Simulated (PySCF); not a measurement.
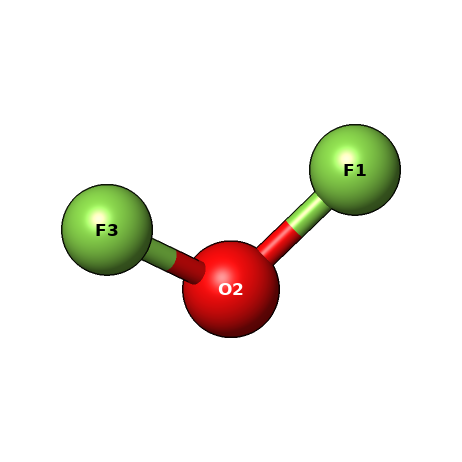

The computed structure is the end point of a PBE0-D3(BJ)/def2-SVP optimisation. No frequency run is at hand to confirm it as a minimum. Method: B3LYP/pcJ-1 indirect spin-spin coupling, non-relativistic, gas phase (PySCF 2.14.0). Isotopes: 19F, 17O.

Give the spin–spin coupling constants of these pairs, with the number of bonds between them: F1/O2, O2/F3, F1/F3.

```tsv
pair	bonds apart	J (Hz)
F1, O2	1	−240.3
O2, F3	1	−241.7
F1, F3	2	1782.5
```

Density functionals are unreliable for couplings to fluorine, so those rows may be far off.

Run time: the B3LYP/pcJ-1 indirect spin-spin coupling run behind this (3 atoms in its input) took 1.7 s of wall time on one thread of Arm Neoverse V1, with a peak memory of 0.3 GiB. The host was shared with other jobs.
